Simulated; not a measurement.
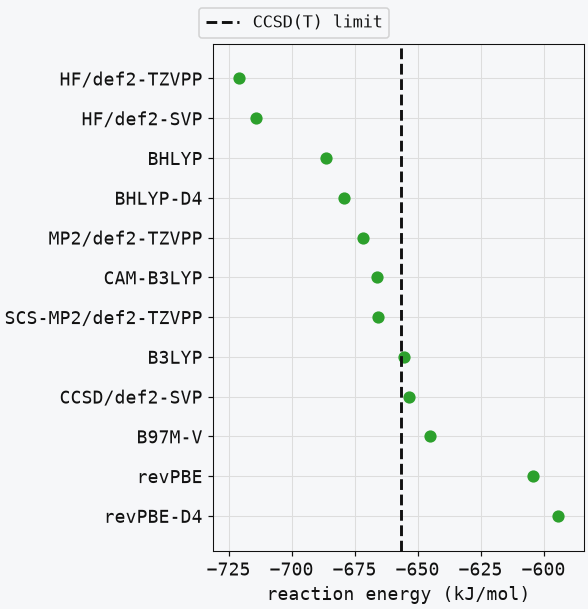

Electronic reaction energy of CH₆AlBOS (OC[BH][AlH][SH]) + H₂O₂ (OO) → CH₅BO₂ (OBCO) + AlH₃SO ([OH][AlH][SH]) (SMILES in brackets) at several levels (functionals in def2-TZVPP unless a basis is named), isolated molecules at PBE0-D4 triple-zeta geometries, minima by their frequencies, no zero-point or thermal terms. The line is frozen-core CCSD(T) at the basis limit (MP2 extrapolated from triple and quadruple zeta, plus CCSD(T) less MP2 in a smaller set). No dispersion term is added to BHLYP, CAM-B3LYP, B3LYP and revPBE. The distance of HF/def2-SVP, MP2/def2-TZVPP, SCS-MP2/def2-TZVPP and CCSD/def2-SVP to the limit includes basis error. The limit lies 9.2 kJ/mol from CCSD(T)/def2-TZVPP, so the line itself is uncertain by a part of that.

What do zero-point energy and temperature add?

Answer. Zero-point change 1.2 kJ/mol; at 298.15 K and 1 bar the CCSD(T) limit plus thermal terms gives an enthalpy of reaction of −656.2 and a free energy of −659.3 kJ/mol (harmonic PBE0-D4 modes, ideal gas).

Give the values.

Answer.
| level | kJ/mol | less CCSD(T) limit |
| --- | --- | --- |
| HF/def2-TZVPP | −720.9 | −64.4 |
| HF/def2-SVP | −714.1 | −57.6 |
| BHLYP | −686.5 | −30.0 |
| BHLYP-D4 | −679.1 | −22.6 |
| MP2/def2-TZVPP | −671.6 | −15.1 |
| CAM-B3LYP | −666.3 | −9.8 |
| SCS-MP2/def2-TZVPP | −665.5 | −9.0 |
| B3LYP | −655.6 | 0.9 |
| CCSD/def2-SVP | −653.3 | 3.2 |
| B97M-V | −645.0 | 11.5 |
| revPBE | −604.0 | 52.5 |
| revPBE-D4 | −594.2 | 62.3 |
| CCSD(T) limit | −656.5 | 0.0 |

Caveats: one conformer of each flexible molecule.
